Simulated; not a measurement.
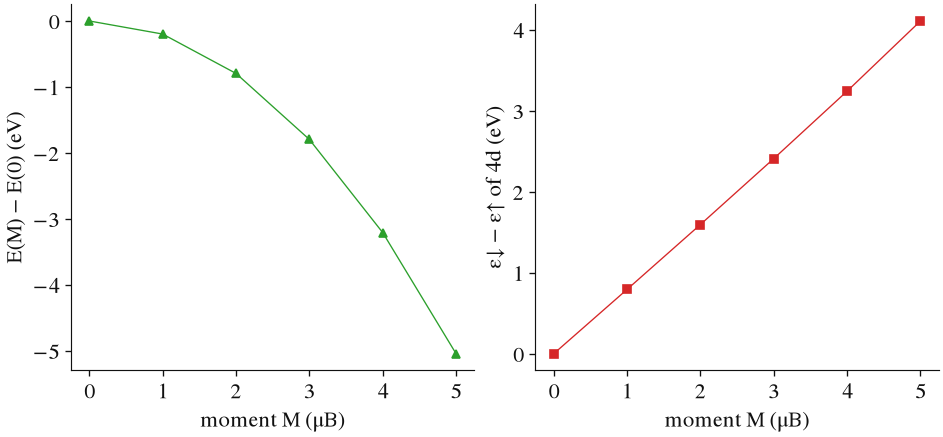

For Ru³⁺ in [Kr] 4d5, the spin moment of the 4d shell is fixed at a series of values. Level of theory: non-relativistic Kohn-Sham, PBEsol, spin-polarised, spherical densities, point nucleus. Computed with the in-house radial solver. The plot shows the energy and the exchange splitting.

### Describe both curves.

The energy falls with the moment, to −5.04 eV at M = 5 μB, the largest moment run, in line with Hund's first rule (at fractional spins the functional's fractional-spin error adds to the fall). A fit E = −I M²/4 gives an exchange integral I of about 0.80 eV, and the exchange splitting grows nearly in proportion to M, to 4.11 eV (0.82 eV per μB).

Timing: 6 timed runs behind this took 0.16 s of wall time each, on one thread (processor not recorded).
